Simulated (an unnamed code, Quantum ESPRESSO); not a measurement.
# Al(100), 3 layers, 2×2 cell, Cu on a top site: simulated STM images, part 4 of 4

Aim: filled- and empty-state images of Al(100), 3 layers, 2×2 cell, Cu on a top site in the Tersoff-Hamann picture.

Quantum ESPRESSO 7.5; plane-wave DFT, LDA, GBRV ultrasoft pseudopotentials; geometry and cross-check by the unnamed code with PAW datasets.

So far. Step 2 (Relaxation with the unnamed code): The relaxation lowers the energy by 38 meV an atom. Held were the atoms numbered 1, 2, 3 and 4; the forces quoted are those on the free ones. Step 4 (Electrostatic potential): The vacuum slopes by 48 meV/Å, alike on both sides: the field of the images of an uncorrected polar slab, so these levels are no clean work functions.

**9. The same in the unnamed code**

As a check, the same structure is run in the unnamed code.

Level of this step: plane-wave DFT, PBE, unnamed-code PAW (unnamed code).

input.yaml

```yaml
crystal:
  lattice:
    - [5.7275649276, 0.0, 0.0]
    - [0.0, 5.7275649276, 0.0]
    - [0.0, 0.0, 21.05]
  atoms:
    - { symbol: Al, position: [0.0, 0.0, 0.3562945368] }
    - { symbol: Al, position: [0.0, 0.5, 0.3562945368] }
    - { symbol: Al, position: [0.5, 0.0, 0.3562945368] }
    - { symbol: Al, position: [0.5, 0.5, 0.3562945368] }
    - { symbol: Al, position: [0.2544060815, 0.2544060815, 0.4476775165] }
    - { symbol: Al, position: [0.2544060815, 0.7455939185, 0.4476775165] }
    - { symbol: Al, position: [0.7455939185, 0.2544060815, 0.4476775165] }
    - { symbol: Al, position: [0.7455939185, 0.7455939185, 0.4476775165] }
    - { symbol: Al, position: [0.0, 0.0, 0.5268019882] }
    - { symbol: Al, position: [0.0, 0.5, 0.5424479498] }
    - { symbol: Al, position: [0.5, 0.0, 0.5424479498] }
    - { symbol: Al, position: [0.5, 0.5, 0.5436604645] }
    - { symbol: Cu, position: [0.0, 0.0, 0.6340849868] }
kpoints:
  mp_grid: { grid: [8, 8, 1] }
hamiltonian:
  xc: pbe
scf:
  occupations: { method: fermi_dirac, width: 0.05 }
  convergence: { dr2_threshold: 1.0e-08 }
output:
  band_densities:
    - { e_range: [-0.5, 0.0] }
    - { e_range: [0.0, 0.5] }
    - { e_range: [-1.5, 0.0] }
  write_potential: true
  write_density: true
  volumetric_format: npy
```

On the command line:

```bash
> dft run input.yaml --threads 4 --pin off --max-ram 8192MiB --backend cpu --events-out ev --progress --plain --runs-dir out
```

Numbers of over 12 decimals in the logs are rounded to 6 here.

Output:

```text
[...]
Crystal: 13 atoms, lattice volume = 690.545 Å³
Basis set: ecut = 420 eV, 13547 PW (Γ)
Bands: 41, of which v1, the nominal top of the filled ones, is band 28 counted from 1 (27 counted from 0)
Symmetry: 8 space group operations
[...]
k-points: 15 of 64
[...]
SCF iter   1: F=—  HF=-13069.708717 eV  |F-HF|=—  |Δ(HF+E_count)|=         —  Δρ=1.72e-3  dr2=4.29e-1  ethr=1.77e-3  ⟨swp⟩=10.8  Hψ=3616  notcnv=0  defer=10
[...]
SCF iter  10: F=-13069.679895 eV  HF=-13069.679895 eV  |F-HF|=4.20e-10  |Δ(HF+E_count)|=   5.87e-9  Δρ=1.98e-7  dr2=4.68e-10  ethr=1.82e-11  ⟨swp⟩=20.4  Hψ=2569  notcnv=0
SCF 1 converged in 10 iterations: F = -13069.679895 eV  dr2 = 4.68e-10
[...]
SCF converged after 10 iterations
Free energy (F): -13069.679895 eV
[...]
Internal energy: -13069.652889 eV  (E = F + TS)
E sigma→0 (E₀):  -13069.666392 eV
Entropy (-TS):   -0.027006 eV (-2.077 meV/atom)
Fermi energy:    -0.177807 eV
[...]
--- Band table (eV; the first three rows and the last of 15) ---
  k-point 0: bands = [... 24 lower, -1.1030, -0.9568, -0.8023, -0.3682, -0.3682, 0.0208, 0.0208, 0.3522, ... 9 higher]
  k-point 1: bands = [... 24 lower, -0.8905, -0.8253, -0.8084, -0.7852, -0.3760, 0.0718, 0.3279, 0.7564, ... 9 higher]
  k-point 2: bands = [... 24 lower, -1.5208, -1.4836, -0.7238, 0.1131, 0.2561, 0.3869, 0.7461, 0.8216, ... 9 higher]
  k-point 14: bands = [... 24 lower, -0.5737, -0.4479, 0.0644, 0.0644, 0.1704, 0.8249, 0.8667, 0.9294, ... 9 higher]
--- Band densities, each state counted as filled ---
  window                                       electrons  max residual (eV)  cut levels
  e_range: [-0.5, 0]                            2.687500             1.6e-5           0
  e_range: [0, 0.5]                             3.156250             1.2e-4           0
  e_range: [-1.5, 0]                            8.843750             1.6e-5           0
```

Elapsed: 12 s, on 4 threads of Arm Neoverse V2, shared host; peak memory 1.2 GiB.

This step gave:

- free energy: -13069.6799 eV
- energy at zero smearing: -13069.6664 eV
- smearing term TS: 0.02701 eV
- Fermi energy: -0.1778 eV
- corrugation, -0.5 to 0 eV, current set at 2.5 Å: 1.014 Å
- corrugation, -0.5 to 0 eV, current set at 3.5 Å: 0.9432 Å
- decay constant κ of the states from -0.5 to 0 eV (the density falls as exp(−2κz)): 1.195 Å⁻¹
- apparent barrier height (κ/0.512)², -0.5 to 0 eV: 5.445 eV
- corrugation, 0 to 0.5 eV, current set at 3.5 Å: 2.212 Å
- decay constant κ of the states from 0 to 0.5 eV (the density falls as exp(−2κz)): 0.9997 Å⁻¹
- apparent barrier height (κ/0.512)², 0 to 0.5 eV: 3.808 eV
- corrugation, -1.5 to 0 eV, current set at 2.5 Å: 1.176 Å
- corrugation, -1.5 to 0 eV, current set at 3.5 Å: 1.058 Å
- decay constant κ of the states from -1.5 to 0 eV (the density falls as exp(−2κz)): 1.224 Å⁻¹

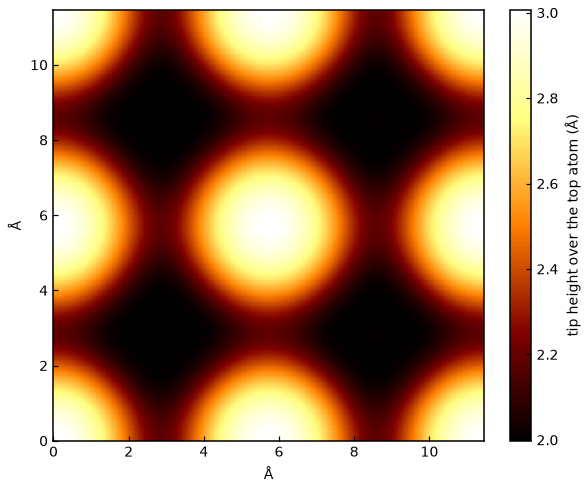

Tip height over the top atom over a1 and a2. Window -0.5 to 0 eV about the Fermi level; constant current, set by the mean density at 2.5 Å. The cell is repeated, with its origin at the lower left corner.

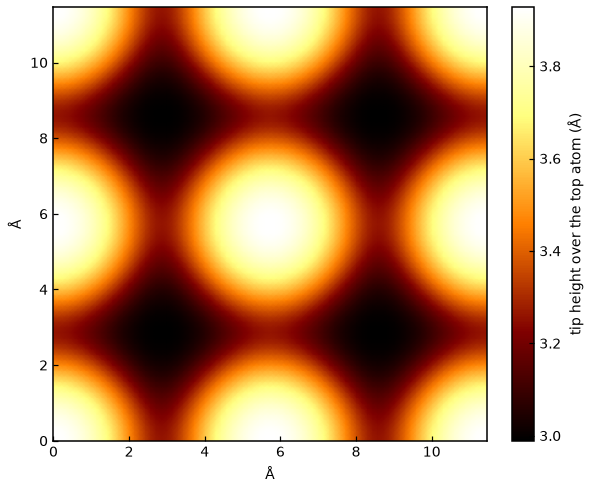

Tip height over the top atom over a1 and a2. Window -0.5 to 0 eV about the Fermi level; constant current, set by the mean density at 3.5 Å. The cell is repeated, with its origin at the lower left corner.

**10. Ground state, with nosym = True, mixing_beta = 0.7 and electron_maxstep = 60**

How much does a setting matter? One run is repeated with a change.

Level of this step: plane-wave DFT, LDA, GBRV ultrasoft pseudopotentials (Quantum ESPRESSO 7.5).

scf.w0.in

```
&control
  prefix = 'scf.w0'
  outdir = './out'
  pseudo_dir = './pseudo'
  calculation = 'scf'
  tprnfor = .true.
/
&system
  ibrav = 0
  nat = 13
  ntyp = 2
  ecutwfc = 40
  ecutrho = 200
  occupations = 'smearing'
  smearing = 'gaussian'
  degauss = 0.01
  nosym = .true.
/
&electrons
  conv_thr = 1e-07
  mixing_beta = 0.7
  electron_maxstep = 60
  mixing_mode = 'local-TF'
/
ATOMIC_SPECIES
  Al  26.9815  al_lda_v1.uspp.F.UPF
  Cu  63.5460  cu_lda_v1.2.uspp.F.UPF
CELL_PARAMETERS angstrom
  5.72756492760000 0.00000000000000 0.00000000000000
  0.00000000000000 5.72756492760000 0.00000000000000
  0.00000000000000 0.00000000000000 21.05000000000000
ATOMIC_POSITIONS crystal
  Al  0.000000000000 0.000000000000 0.356294536800
  Al  0.000000000000 0.500000000000 0.356294536800
  Al  0.500000000000 0.000000000000 0.356294536800
  Al  0.500000000000 0.500000000000 0.356294536800
  Al  0.254406081544 0.254406081544 0.447677516497
  Al  0.254406081544 0.745593918456 0.447677516497
  Al  0.745593918456 0.254406081544 0.447677516497
  Al  0.745593918456 0.745593918456 0.447677516497
  Al  0.000000000000 0.000000000000 0.526801988216
  Al  -0.000000000000 0.500000000000 0.542447949782
  Al  0.500000000000 0.000000000000 0.542447949782
  Al  0.500000000000 0.500000000000 0.543660464530
  Cu  0.000000000000 0.000000000000 0.634084986842
K_POINTS automatic
  4 4 1 0 0 0
```

On the command line:

```bash
> OMP_NUM_THREADS=1 mpirun -n 4 pw.x -nk 1 -in scf.w0.in > scf.w0.out
```

Output:

```text
[banner, memory and clock lines left out]
Program PWSCF v.7.5 starts
[citation notice left out]

[...]
bravais-lattice index     =            0
     lattice parameter (alat)  =      10.8235  a.u.
     unit-cell volume          =    4660.0303 (a.u.)^3
     number of atoms/cell      =           13
     number of atomic types    =            2
     number of electrons       =        55.00
     number of Kohn-Sham states=           34
     kinetic-energy cutoff     =      40.0000  Ry
     charge density cutoff     =     200.0000  Ry
     scf convergence threshold =      1.0E-07
     mixing beta               =       0.7000
     number of iterations used =            8  local-TF  mixing
     Exchange-correlation= SLA  PZ   NOGX NOGC
                           (   1   1   0   0   0   0   0)

[...]
PseudoPot. # 1 for Al read from file:
     ./pseudo/al_lda_v1.uspp.F.UPF
     Pseudo is Ultrasoft + core correction, Zval =  3.0
     Generated by new atomic code, or converted to UPF format
     Using radial grid of  893 points,  3 beta functions with:
                l(1) =   0
                l(2) =   1
                l(3) =   2
     Q(r) pseudized with  8 coefficients,  rinner =    0.900   0.900   0.900
                                                       0.900   0.900

     PseudoPot. # 2 for Cu read from file:
     ./pseudo/cu_lda_v1.2.uspp.F.UPF
     Pseudo is Ultrasoft + core correction, Zval = 19.0
     Generated by new atomic code, or converted to UPF format
     Using radial grid of  867 points,  6 beta functions with:
                l(1) =   0
                l(2) =   0
                l(3) =   1
                l(4) =   1
                l(5) =   2
                l(6) =   2
     Q(r) pseudized with  8 coefficients,  rinner =    1.150   1.150   1.150
                                                       1.150   1.150

     atomic species   valence    mass     pseudopotential
     Al                3.00    26.98150     Al( 1.00)
     Cu               19.00    63.54600     Cu( 1.00)

     No symmetry found

[...]
number of k points=    10  Gaussian smearing, width (Ry)=  0.0100
[...]
Dense  grid:   222647 G-vectors     FFT dimensions: (  50,  50, 180)

     Smooth grid:   159217 G-vectors     FFT dimensions: (  45,  45, 162)

     Initial potential from superposition of free atoms

     starting charge      53.9737, renormalised to      55.0000

     negative rho (up, down):  6.466E-04 0.000E+00
     Starting wfcs are   61 randomized atomic wfcs

     Self-consistent Calculation

     iteration #  1     ecut=    40.00 Ry     beta= 0.70
     Davidson diagonalization with overlap
     ethr =  1.00E-02,  avg # of iterations =  3.4

     negative rho (up, down):  1.340E-01 0.000E+00

     total energy              =    -482.26031893 Ry
     estimated scf accuracy    <      33.69786964 Ry

     iteration #  2     ecut=    40.00 Ry     beta= 0.70
[...]
negative rho (up, down):  1.411E-01 0.000E+00

[...]
total energy              =    -482.37154561 Ry
     estimated scf accuracy    <       5.54654228 Ry

     iteration #  3     ecut=    40.00 Ry     beta= 0.70
[...]
negative rho (up, down):  9.323E-02 0.000E+00

[...]
total energy              =    -482.74942663 Ry
     estimated scf accuracy    <       0.13700162 Ry

     iteration #  4     ecut=    40.00 Ry     beta= 0.70
[...]
negative rho (up, down):  8.401E-02 0.000E+00

[...]
total energy              =    -482.79944789 Ry
     estimated scf accuracy    <       0.30642923 Ry

     iteration #  5     ecut=    40.00 Ry     beta= 0.70
[...]
negative rho (up, down):  4.602E-02 0.000E+00

[...]
total energy              =    -482.78088040 Ry
     estimated scf accuracy    <       0.06647465 Ry

     iteration #  6     ecut=    40.00 Ry     beta= 0.70
[...]
negative rho (up, down):  2.961E-02 0.000E+00

[...]
total energy              =    -482.79726183 Ry
     estimated scf accuracy    <       0.20623464 Ry

[...]
iteration # 18     ecut=    40.00 Ry     beta= 0.70
[...]
negative rho (up, down):  6.574E-04 0.000E+00

[...]
total energy              =    -482.79246102 Ry
     estimated scf accuracy    <       0.00000034 Ry

     iteration # 19     ecut=    40.00 Ry     beta= 0.70
[...]
negative rho (up, down):  6.692E-04 0.000E+00

[...]
total energy              =    -482.79246122 Ry
     estimated scf accuracy    <       0.00000027 Ry

     iteration # 20     ecut=    40.00 Ry     beta= 0.70
[...]
negative rho (up, down):  6.660E-04 0.000E+00

[...]
total energy              =    -482.79246120 Ry
     estimated scf accuracy    <       0.00000010 Ry

     iteration # 21     ecut=    40.00 Ry     beta= 0.70
[...]
negative rho (up, down):  6.603E-04 0.000E+00

[...]
End of self-consistent calculation

          k = 0.0000 0.0000 0.0000 ( 19917 PWs)   bands (ev):

  -111.5785 -69.6121 -69.3684 -69.3684 -10.8436  -8.4829  -6.6242  -6.4076
    -6.3268  -6.3268  -5.2429  -4.3958  -4.1551  -4.0596  -4.0596  -3.0345
    -2.8852  -2.8852  -2.6451  -2.6451  -2.5912  -2.5516  -2.5440  -1.5728
    -1.3101  -1.0782  -1.0031  -0.4799  -0.4799  -0.1509  -0.1509   0.0998
     0.9437   1.0520

          k = 0.0000 0.2500 0.0000 ( 19898 PWs)   bands (ev):

  -111.5785 -69.6121 -69.3684 -69.3684 -10.5639  -8.3698  -8.1779  -6.2526
    -6.0570  -6.0189  -4.9725  -4.1744  -4.0409  -4.0136  -3.9520  -3.7555
    -3.2285  -2.8873  -2.8047  -2.6964  -2.5433  -2.4944  -2.1469  -1.6849
    -1.6412  -1.6325  -0.9268  -0.1011   0.0859   0.3034   0.6092   0.6345
     1.1678   1.7177

[...]
the Fermi energy is    -0.4736 ev

!    total energy              =    -482.79246122 Ry
     estimated scf accuracy    <          5.1E-09 Ry
     smearing contrib. (-TS)   =      -0.00238728 Ry
     internal energy E=F+TS    =    -482.79007394 Ry

     The total energy is F=E-TS. E is the sum of the following terms:
     one-electron contribution =   -1294.09084789 Ry
     hartree contribution      =     654.77757694 Ry
     xc contribution           =     -88.22648925 Ry
     ewald contribution        =     244.74968626 Ry

     convergence has been achieved in  21 iterations

     negative rho (up, down):  6.603E-04 0.000E+00

     Forces acting on atoms (cartesian axes, Ry/au):

     atom    1 type  1   force =    -0.00000014    0.00000024    0.00883245
     atom    2 type  1   force =    -0.00000012    0.00000026    0.00756745
     atom    3 type  1   force =    -0.00000008    0.00000036    0.00756750
     atom    4 type  1   force =    -0.00000020    0.00000024    0.00417468
     atom    5 type  1   force =     0.00007454    0.00007493    0.00028231
     atom    6 type  1   force =     0.00007454   -0.00007431    0.00028226
     atom    7 type  1   force =    -0.00007479    0.00007497    0.00028239
     atom    8 type  1   force =    -0.00007490   -0.00007431    0.00028229
     atom    9 type  1   force =    -0.00000017    0.00000027    0.00500299
     atom   10 type  1   force =    -0.00000007    0.00000023   -0.00412260
     atom   11 type  1   force =    -0.00000015    0.00000028   -0.00412263
     atom   12 type  1   force =    -0.00000018    0.00000030   -0.00640076
     atom   13 type  2   force =     0.00000173   -0.00000347   -0.01962833

     Total force =     0.026374     Total SCF correction =     0.000166

[...]
```

Beside the run it was changed from:

| quantity | this run | unchanged run | difference |
| --- | --- | --- | --- |
| free energy (eV) | -6568.726 | -6568.726 | -5.4e-7 |
| SCF iterations | 21 | 21 |  |

The free energy moves by -4.2e-05 meV an atom.

**11. Ground state, with input_dft = vdw-df4**

Another try, with an input changed as a hurried user might.

scf.bad.in

```
&control
  prefix = 'scf.bad'
  outdir = './out'
  pseudo_dir = './pseudo'
  calculation = 'scf'
  tprnfor = .true.
/
&system
  ibrav = 0
  nat = 13
  ntyp = 2
  ecutwfc = 40
  ecutrho = 200
  occupations = 'smearing'
  smearing = 'gaussian'
  degauss = 0.01
  input_dft = 'vdw-df4'
/
&electrons
  conv_thr = 1e-07
  mixing_beta = 0.4
  electron_maxstep = 60
  mixing_mode = 'local-TF'
/
ATOMIC_SPECIES
  Al  26.9815  al_lda_v1.uspp.F.UPF
  Cu  63.5460  cu_lda_v1.2.uspp.F.UPF
CELL_PARAMETERS angstrom
  5.72756492760000 0.00000000000000 0.00000000000000
  0.00000000000000 5.72756492760000 0.00000000000000
  0.00000000000000 0.00000000000000 21.05000000000000
ATOMIC_POSITIONS crystal
  Al  0.000000000000 0.000000000000 0.356294536800
  Al  0.000000000000 0.500000000000 0.356294536800
  Al  0.500000000000 0.000000000000 0.356294536800
  Al  0.500000000000 0.500000000000 0.356294536800
  Al  0.254406081544 0.254406081544 0.447677516497
  Al  0.254406081544 0.745593918456 0.447677516497
  Al  0.745593918456 0.254406081544 0.447677516497
  Al  0.745593918456 0.745593918456 0.447677516497
  Al  0.000000000000 0.000000000000 0.526801988216
  Al  -0.000000000000 0.500000000000 0.542447949782
  Al  0.500000000000 0.000000000000 0.542447949782
  Al  0.500000000000 0.500000000000 0.543660464530
  Cu  0.000000000000 0.000000000000 0.634084986842
K_POINTS automatic
  4 4 1 0 0 0
```

On the command line:

```bash
> OMP_NUM_THREADS=1 mpirun -n 4 pw.x -nk 1 -in scf.bad.in > scf.bad.out
```

Output:

```text
[banner, memory and clock lines left out]
Program PWSCF v.7.5 starts

          URL

 %%%%%%%%%%%%%%%%%%%%%%%%%%%%%%%%%%%%%%%%%%%%%%%%%%%%%%%%%%%%%%%%%%%%%%%%%%%%%%
     Error in routine set_dft_from_name (1):
     obsolete XC label, use VDW-DF-OB86
 %%%%%%%%%%%%%%%%%%%%%%%%%%%%%%%%%%%%%%%%%%%%%%%%%%%%%%%%%%%%%%%%%%%%%%%%%%%%%%

     stopping ...
[the rest left out]
```

The input was rejected at the start.

The program's message: “Error in routine set_dft_from_name (1): obsolete XC label, use VDW-DF-OB86”

The change that led to it: system.input_dft = "vdw-df4".

The message: “set_dft_from_name (1): obsolete XC label, use VDW-DF-OB86”. input_dft takes only names from the program's list.

**12. What came out**

| Quantity | Value |
| --- | --- |
| corrugation, -0.5 to 0 eV, current set at 2.5 Å | 1.14 Å |
| corrugation, 0 to 0.5 eV, current set at 3.5 Å | 1.91 Å |
| corrugation, -1.5 to 0 eV, current set at 2.5 Å | 1.19 Å |

The largest range of heights, 1.91 Å, belongs to the window 0 to 0.5 eV. For filled states (-0.5 to 0 eV) the brightest point lies 0.0 Å, in the plane, from a top Cu atom, and the map's contrast (largest over least) is 16. For empty states (0 to 0.5 eV) the brightest point lies 0.0 Å, in the plane, from a top Cu atom, and the map's contrast (largest over least) is 42. Corrugations from the two codes differ by at most 0.31 Å; the cause was not traced. The unnamed code ran under PBE. The images are Tersoff-Hamann maps for an s-wave tip at heights below those of a real microscope, with no tip-induced band bending.

[Logs are printed without paths, hosts, clocks, repeated set-up lines and the standing remarks that a program may print on its own settings, such as how far it seeks lower states.]

[Hosts, paths, dates, database ids (printed as entryN), source tags and the programs' standing remarks are cut or masked in the printed files.]

[Maps of the electrostatic potential energy from the unnamed code leave out the sawtooth potential of an applied field or a dipole correction, so their vacuum need not be flat; planar profiles and work functions include it.]
